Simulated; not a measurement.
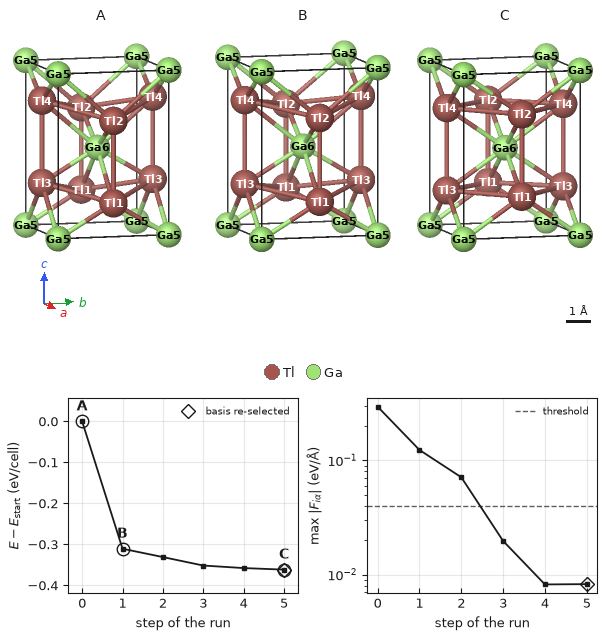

Frames of a relaxation of crystalline Tl$_{2}$Ga (built on the tetragonal zirconia_137 type) (coarse preliminary run), marked on the history of the run. Style: ball-and-stick. Shown: the cell of the calculation, slightly off an axis.

Case: tetragonal zirconia type (P4_2/nmc, No. 137).

Computed with DFT PBE, scalar-relativistic, plane waves, PAW. (plane-wave cutoff 420 eV; k-point mesh 4 × 4 × 4; occupations gaussian; smearing width 0.1 eV; no spin polarisation; cell and atoms relaxed; force threshold 0.04 eV/Å; at most 70 steps)

Q: What happens along the run?

A: The largest moves relative to the cell, 0.30 Å, are those of Tl1, Tl2, Tl3 and Tl4. Tl4 goes along −c. Ga stays in place. The volume changes by +10.6 %, with a = b 4.826 → 5.073 Å (+5.1 %), c 6.948 → 6.951 Å (0.0 %). Near-neighbour distances that change, for instance: Tl1–Ga5 2.795 → 3.061 Å, Tl1–Tl3 3.475 → 3.588 Å, Tl1–Ga6 3.175 → 3.088 Å. The space group, which depends on the tolerance, stays P4_2/nmc (No. 137). The energy falls by 0.361 eV per cell of the calculation in 4 accepted moves (5 points after the start). The largest force component goes from 0.3 to 0.0082 eV/Å. Pressure: 4.47 GPa at the start and 0.03 GPa at the end. The SCF was repeated once at an unchanged geometry on a basis and grid sized afresh for the cell, which shifted the energy by 3.8 meV per cell of the calculation at most. The run took 65 s on 1 thread of Arm Neoverse V1, with other jobs on the host, peak memory 0.46 GiB. Energy changes below include the shifts from bases selected anew. From step 0 to 1: Tl atoms move most (0.06 Å), volume +12.1 %, energy −0.310 eV per cell of the calculation. From step 1 to 5: Tl atoms move most (0.24 Å), volume −1.4 %, energy −51.0 meV per cell of the calculation.

```json
{"step": "0", "E − E(0), meV/atom": "0.00", "largest force component, eV/Å": "0.2956", "pressure, GPa": "4.47", "volume, Å³/atom": "26.972", "note": ""}
{"step": "1", "E − E(0), meV/atom": "-51.75", "largest force component, eV/Å": "0.1234", "pressure, GPa": "0.01", "volume, Å³/atom": "30.242", "note": ""}
{"step": "2", "E − E(0), meV/atom": "-55.13", "largest force component, eV/Å": "0.0711", "pressure, GPa": "-0.07", "volume, Å³/atom": "30.242", "note": ""}
{"step": "3", "E − E(0), meV/atom": "-58.58", "largest force component, eV/Å": "0.0197", "pressure, GPa": "-0.04", "volume, Å³/atom": "29.993", "note": ""}
{"step": "4", "E − E(0), meV/atom": "-59.61", "largest force component, eV/Å": "0.0082", "pressure, GPa": "0.04", "volume, Å³/atom": "29.819", "note": ""}
{"step": "5", "E − E(0), meV/atom": "-60.24", "largest force component, eV/Å": "0.0082", "pressure, GPa": "0.03", "volume, Å³/atom": "29.819", "note": "same geometry, new basis"}
```
